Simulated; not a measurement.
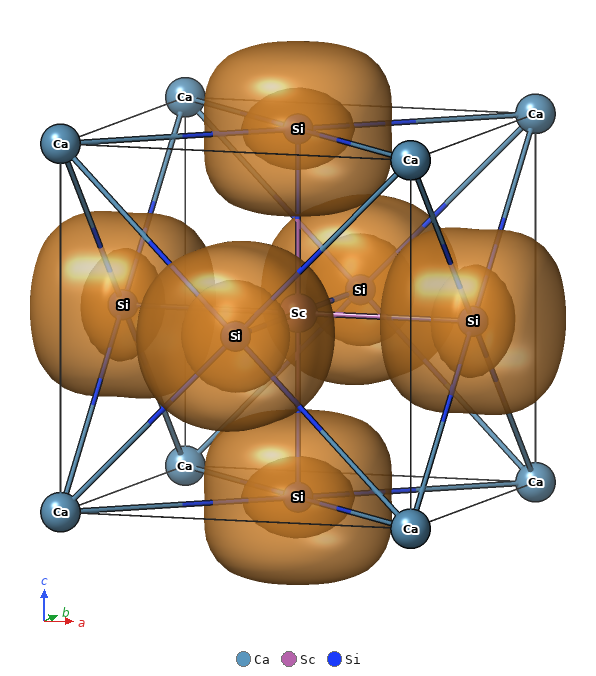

Figure. CaScSi₃. Isosurface of the ELF at 0.65 (orange), seen slightly off an axis. Core shells and regions of very low density are left out. Sticks mark near contacts.

Space group Pm-3m; a structure generated by program, which may or may not match a known phase; computed without spin polarisation.

Computed with DFT PBE, scalar-relativistic, plane waves, PAW.

In a PAW calculation such maps are meaningful between the atoms, not at the nuclei.

Where are the electrons localised?

At this value the surface marks out three regions wrapped around Si (the valence shell of each), counted in one cell of 5 atoms. Any copies at cell faces, edges or corners count once.

Values along some short contacts:
Sc–Si (2.49 Å): the ELF peaks at about 0.85 in the valence shell of Si, 0.9 Å from its nucleus, and is about 0.45 at the midpoint. Ca–Si (3.52 Å): the ELF peaks at about 0.75 in the valence shell of Si, 1.0 Å from its nucleus, and drops to about 0.05 between the two atoms.

Timing: the PBE cell relaxation behind this (5 atoms in its input) needed 15 s of wall time on one thread of Arm Neoverse V1, with a peak memory of 0.42 GiB. The host was shared with other jobs. The program was a development build.
